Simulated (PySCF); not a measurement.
# C₄H₁₁BO₂: excited-state calculation

The run: excited-state calculation of C₄H₁₁BO₂, SMILES BCOCCOC. Method and program: TDDFT PBE0/def2-SVPD, vertical, gas phase, core orbitals frozen in the response (PySCF 2.14.0).

The geometry comes from this level: GFN2-xTB.

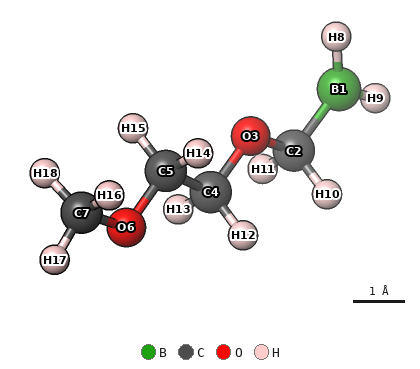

Fig. 1: The structure (ball-and-stick view, seen at a tilt; atoms are numbered from 1 in the order of the input).

Key numbers:

- outcome: converged
- total energy: −333.661238 hartree
- HOMO: −7.48 eV
- LUMO: −1.46 eV
- dipole moment: 0.36 D
- mean polarisability: 75.83 a.u.
- lowest singlet excitation: 4.90 eV
- hardware: 1 CPU thread, shared host
- wall time: 34 s
- peak memory: 0.96 GiB

Input:
```
{"job": {"kind": "uv", "xc": "PBE0", "basis": "def2-SVPD", "nstates": 6, "ntriplets": 2}, "charge": 0, "multiplicity": 1}
B      3.716136    -0.424175    -0.164393
C      2.374537    -0.268031     0.633724
O      1.220280    -0.119372    -0.176183
C      0.037928     0.009188     0.571819
C     -1.136871     0.143620    -0.389459
O     -2.316253     0.282568     0.367065
C     -3.468587     0.377564    -0.430153
H      3.725712    -0.405641    -1.328492
H      4.697220    -0.556162     0.453916
H      2.452119     0.596462     1.318614
H      2.239274    -1.137214     1.303342
H      0.076850     0.897422     1.221720
H     -0.117768    -0.872351     1.213455
H     -0.982723     1.019835    -1.036633
H     -1.188008    -0.748076    -1.031311
H     -3.417707     1.241226    -1.104868
H     -4.307874     0.497833     0.251731
H     -3.613025    -0.528379    -1.032177
```

The first line tells a small driver script what to run in PySCF; the rest is the geometry in Å.

Command:
```bash
OMP_NUM_THREADS=1 python <driver script> task.json out
```

The program's output:
```
coarse grid: 14424 points
cycle   1  E = -333.5168324876  dE =  5.800e-01  |g| = 6.432e-01  |ddm| = 5.672e+00
cycle   2  E = -333.4217869786  dE =  9.505e-02  |g| = 9.675e-01  |ddm| = 1.407e+00
cycle   3  E = -333.5996531323  dE = -1.779e-01  |g| = 6.551e-02  |ddm| = 7.850e-01
cycle   4  E = -333.6004059628  dE = -7.528e-04  |g| = 2.108e-02  |ddm| = 1.096e-01
cycle   5  E = -333.6005094964  dE = -1.035e-04  |g| = 7.157e-03  |ddm| = 3.644e-02
cycle   6  E = -333.6005190596  dE = -9.563e-06  |g| = 2.481e-03  |ddm| = 9.606e-03
final grid: 137552 points
cycle   7  E = -333.6612028158  dE = -3.640e-05  |g| = 1.347e-02  |ddm| = 1.319e-01
cycle   8  E = -333.6611676014  dE =  3.521e-05  |g| = 1.951e-02  |ddm| = 3.153e-02
cycle   9  E = -333.6612377814  dE = -7.018e-05  |g| = 1.528e-03  |ddm| = 1.614e-02
cycle  10  E = -333.6612383470  dE = -5.655e-07  |g| = 1.409e-04  |ddm| = 1.834e-03
cycle  11  E = -333.6612383491  dE = -2.143e-09  |g| = 1.105e-04  |ddm| = 4.060e-04
cycle  12  E = -333.6612383514  dE = -2.346e-09  |g| = 2.315e-05  |ddm| = 1.220e-04
cycle  13  E = -333.6612383516  dE = -1.116e-10  |g| = 4.184e-06  |ddm| = 4.029e-05
```

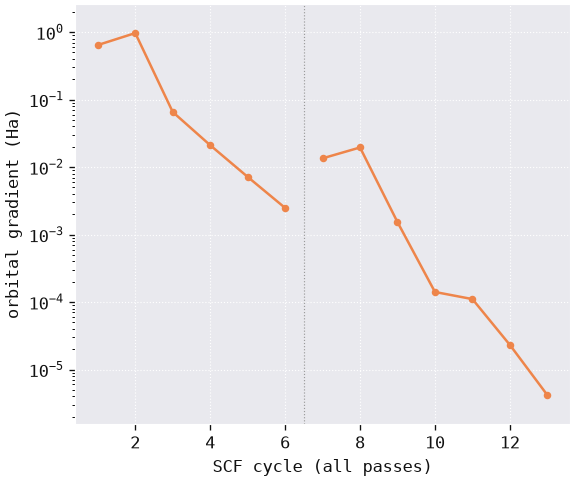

Fig. 2: Convergence of the self-consistent field: orbital gradient against the SCF cycle. The dotted line marks the change from a coarse to the final integration grid. The first 6 cycles use a coarse grid, the final grid takes over at cycle 7, and the field converges after 13 cycles in all.

```
converged SCF energy = -333.6612383516

Static polarisability (au): isotropic 75.834, principal 61.907 69.448 96.146

Singlet excitations
state   eV       nm        f      main configurations
  1   4.9009    253.0   0.01078   H->L 0.52, H-1->L 0.48
  2   5.4798    226.3   0.00027   H-1->L 0.52, H->L 0.48
  3   5.7267    216.5   0.00016   H-2->L 0.86
  4   6.3137    196.4   0.00010   H-5->L 0.56, H-4->L 0.39
  5   6.7948    182.5   0.00127   H-3->L 0.59, H-5->L 0.20, H-2->L 0.12
  6   6.9907    177.4   0.03329   H->L+1 0.56, H-1->L+1 0.33

Triplet excitations (Tamm-Dancoff, eV): 4.7115 5.1320
```

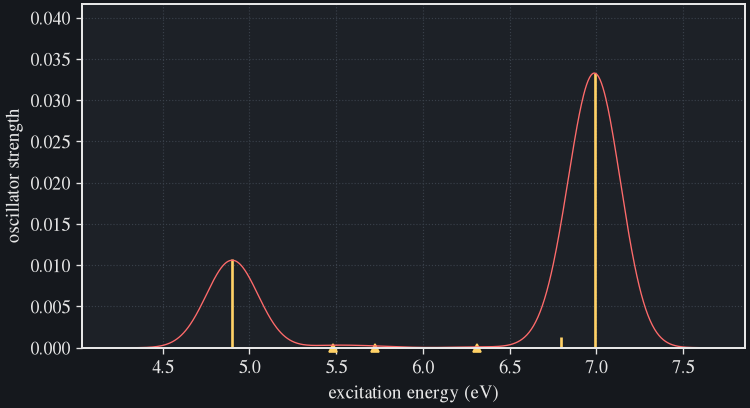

Fig. 3: Computed excitations as sticks (degenerate states added up, dark ones marked on the axis), with a Gaussian envelope of 0.35 eV full width at half maximum, scaled to the tallest. Of the 6 states the lowest lies at 4.90 eV (f = 0.011); the strongest line is at 6.99 eV, or 177 nm (f = 0.033).

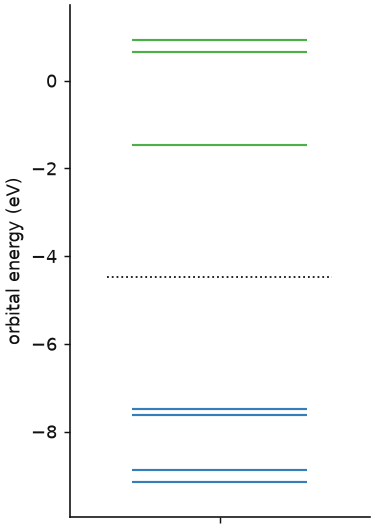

Fig. 4: Orbital energies near the frontier; the dotted line parts filled from empty levels, and levels within 0.02 eV of each other stand side by side. Highest filled −7.48 eV, lowest empty −1.46 eV, 6.02 eV apart.

Hardware: one thread of Arm Neoverse V1. The machine was shared with other jobs.
